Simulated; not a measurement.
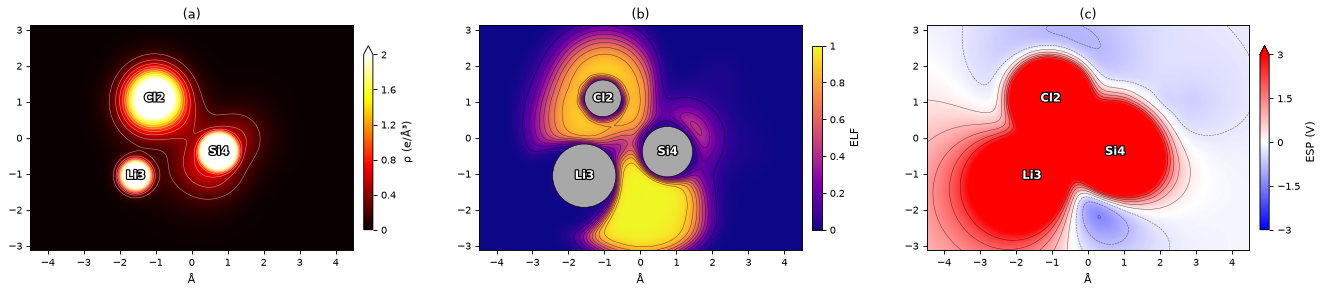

The picture shows: CH4ClLiSi. (a) total electron density; (b) ELF; (c) molecular electrostatic potential on the plane of atoms Cl2, Si4 and Li3. Grey discs cover the atomic cores in the ELF map.

Geometry: PBE0-D3(BJ)/def2-SVP.

Computed with isolated molecule in a Gaussian basis; Kohn-Sham density functional theory, functional PBE0.

Input file:

```
basis:
  gaussian:
    orbitals: def2-TZVPD
crystal:
  periodic: [false, false, false]
  atoms:
    - symbol: C
      position_ang: [-0.268370, -0.167509, 1.292022]
    - symbol: Cl
      position_ang: [-3.487636, -0.691592, 1.433218]
    - symbol: Li
      position_ang: [-3.067569, -2.502935, 2.627681]
    - symbol: Si
      position_ang: [-1.407833, -1.676402, 1.093876]
    - symbol: H
      position_ang: [-1.490091, -1.806370, -0.412699]
    - symbol: H
      position_ang: [0.757364, -0.472551, 1.020652]
    - symbol: H
      position_ang: [-0.243499, 0.190415, 2.332322]
    - symbol: H
      position_ang: [-0.557002, 0.665914, 0.633723]
magnetization:
  spin_polarized: false
hamiltonian:
  xc: {name: PBE0}
output:
  forces: true
  orbitals: {seedname: orbitals}
```

Command:

```sh
dft run input.yaml --threads 1 --pin off --max-ram 2610MiB --events-out events.jsonl --progress --plain --runs-dir runs
```

> Describe what can be read from this map.

The section cuts through Cl, Li and Si sites.
Li–Cl (2.21 Å): the density is about 0.45 e/Å³ at the midpoint; the ELF peaks at about 0.85 in the valence shell of Cl, 0.9 Å from its nucleus, and falls to about 0.05 next to Li: a largely ionic contact.
Si–Cl (2.33 Å): ρ at the midpoint is about 0.53 e/Å³, with its minimum of 0.4 e/Å³ about 0.8 Å from Si; the ELF peaks at about 0.85 between the atoms; a polar covalent bond.
Li–Si (2.41 Å): ρ at the midpoint is about 0.3 e/Å³; the ELF peaks at about 0.90 in the valence shell of Si, 1.1 Å from its nucleus, and is about 0.85 at the midpoint.
Outside the dense part of the molecule the potential is most negative (−1.4 V) near H5, which lies off the plane.

Time and hardware: the run behind this (8 atoms in its input) took 5.1 s on one thread of Intel Xeon 6975P-C (Granite Rapids). The host was shared, so the time is rough. The program was a development build.
